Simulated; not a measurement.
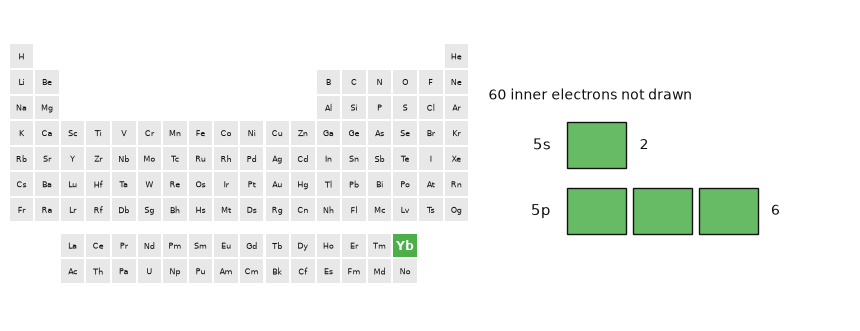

Left, the place of ytterbium in the periodic table; right, the outer shells as the input fills them: a box for each of the 2l + 1 orbitals, shaded by the share of the shell that is filled, with the electron count at the right.

# Atomic calculation, with input and output: Yb²⁺

- system: the Yb²⁺ ion in the configuration [Xe] 4f14.
- method: non-relativistic Kohn-Sham, exchange-only PBE, spin-polarised, spherical densities, point nucleus (the in-house radial solver)

### Input file
```
Z 70
configuration [Xe] 4f14
relativity non-relativistic
functional pbe,
spin polarised
nucleus point
```

Energies in input and log are in hartree, lengths in bohr.

### Log
```
1s      1   1.0000       -2086.25972482
2s      1   1.0000        -338.67502989
2p      1   3.0000        -323.75763689
3s      1   1.0000         -75.99768189
3p      1   3.0000         -69.18711404
3d      1   5.0000         -56.49686860
4s      1   1.0000         -14.81086470
4p      1   3.0000         -12.04254415
4d      1   5.0000          -7.04379729
4f      1   7.0000          -0.74317773
5s      1   1.0000          -2.14646923
5p      1   3.0000          -1.42641715
1s      2   1.0000       -2086.25972482
2s      2   1.0000        -338.67502989
2p      2   3.0000        -323.75763689
3s      2   1.0000         -75.99768189
3p      2   3.0000         -69.18711404
3d      2   5.0000         -56.49686860
4s      2   1.0000         -14.81086470
4p      2   3.0000         -12.04254415
4d      2   5.0000          -7.04379729
4f      2   7.0000          -0.74317773
5s      2   1.0000          -2.14646923
5p      2   3.0000          -1.42641715
Etot -13390.560274177771
Ekin 13390.560273076662
Encl -31861.747612512467
Eh 5355.910072326811
Exc -275.28300706877803
err 1.6491586807926663e-09
it 18
```

### Orbitals

| orbital | occupation | energy (eV) | ⟨r⟩ (bohr) | outer maximum (bohr) |
| --- | --- | --- | --- | --- |
| 1s up | 1 | −56770.0 | 0.02165 | 0.0144 |
| 1s down | 1 | −56770.0 | 0.02165 | 0.0144 |
| 2s up | 1 | −9215.8 | 0.09173 | 0.0784 |
| 2s down | 1 | −9215.8 | 0.09173 | 0.0784 |
| 2p up | 3 | −8809.9 | 0.07766 | 0.0609 |
| 2p down | 3 | −8809.9 | 0.07766 | 0.0609 |
| 3s up | 1 | −2068.0 | 0.2343 | 0.216 |
| 3s down | 1 | −2068.0 | 0.2343 | 0.216 |
| 3p up | 3 | −1882.7 | 0.2242 | 0.204 |
| 3p down | 3 | −1882.7 | 0.2242 | 0.204 |
| 3d up | 5 | −1537.4 | 0.1974 | 0.162 |
| 3d down | 5 | −1537.4 | 0.1974 | 0.162 |
| 4s up | 1 | −403.024 | 0.5270 | 0.490 |
| 4s down | 1 | −403.024 | 0.5270 | 0.490 |
| 4p up | 3 | −327.694 | 0.5371 | 0.493 |
| 4p down | 3 | −327.694 | 0.5371 | 0.493 |
| 4d up | 5 | −191.671 | 0.5628 | 0.493 |
| 4d down | 5 | −191.671 | 0.5628 | 0.493 |
| 5s up | 1 | −58.408 | 1.321 | 1.17 |
| 5s down | 1 | −58.408 | 1.321 | 1.17 |
| 5p up | 3 | −38.815 | 1.502 | 1.28 |
| 5p down | 3 | −38.815 | 1.502 | 1.28 |
| 4f up | 7 | −20.223 | 0.7448 | 0.475 |
| 4f down | 7 | −20.223 | 0.7448 | 0.475 |

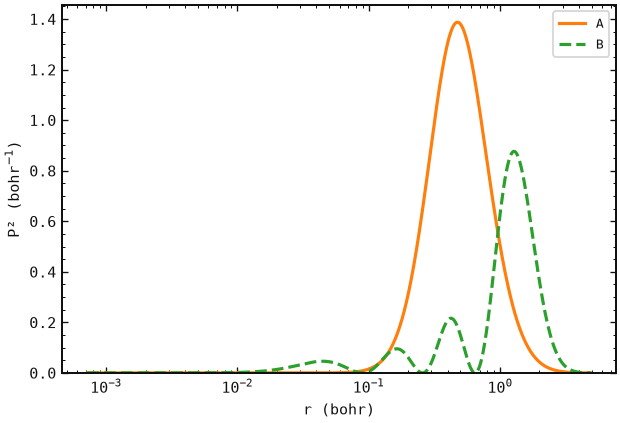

The radial probability densities P² of 4f and 5p. A is 4f; B is 5p. 4f: outer maximum at 0.475 bohr, ⟨r⟩ = 0.745 bohr, 0 nodes, eigenvalue −20.2 eV; 5p: outer maximum at 1.28 bohr, ⟨r⟩ = 1.50 bohr, 3 nodes, eigenvalue −38.8 eV.

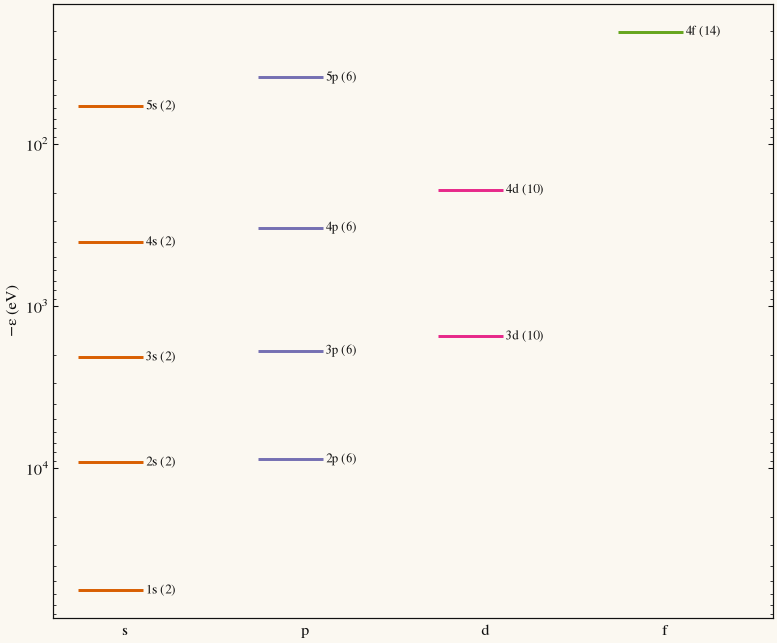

All occupied levels, on a logarithmic scale of binding energy, are drawn by angular momentum (occupations in brackets). The highest occupied level is 4f at −20.2 eV. The highest 6 occupied levels, from the top down, are 4f (−20.2 eV), 5p (−38.8 eV), 5s (−58.4 eV), 4d (−191.7 eV), 4p (−327.7 eV), 4s (−403.0 eV).

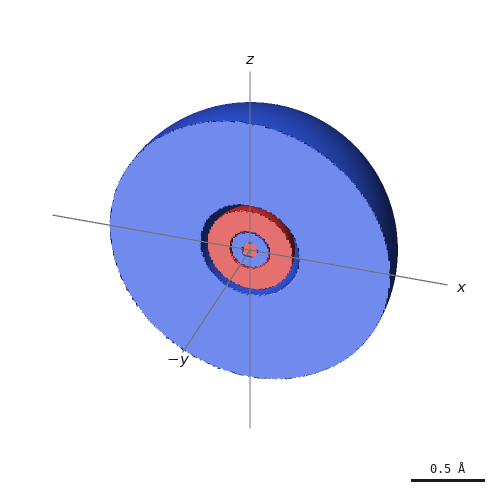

The 5s orbital. The surface of constant |ψ| that holds about 90 % of the electron is drawn, blue where ψ is positive and red where it is negative, with the half in front of the xz plane cut away and the cut face painted. The radial function comes from the spherical calculation and is multiplied by a real spherical harmonic; the overall sign is chosen so that the largest lobe of P(r) is positive. It has no angular node and 4 radial nodes, at r = 0.0276, 0.104, 0.265 and 0.626 bohr; only the outer 3 can be made out at this scale. The outermost maximum of P² lies at 1.17 bohr, ⟨r⟩ = 1.32 bohr, 90 % of the charge lies within 1.91 bohr, and the eigenvalue is −58.4 eV, with 2 electrons in the shell.

### Key numbers

```
                       quantity                      value
                        outcome                  converged
                   total energy        −13390.5603 hartree
                 kinetic energy         13390.5603 hartree
        electron–nucleus energy        −31861.7476 hartree
                 Hartree energy          5355.9101 hartree
    exchange–correlation energy        −275.283007 hartree
radius at density 0.001 e/bohr³                  3.33 bohr
                 SCF iterations                         18
                       hardware  1 CPU thread, shared host
```

### Notes

Relativity is left out, which matters for an atom this heavy.

Timing: the run behind this took 0.22 s (wall time) on one thread (processor not recorded).
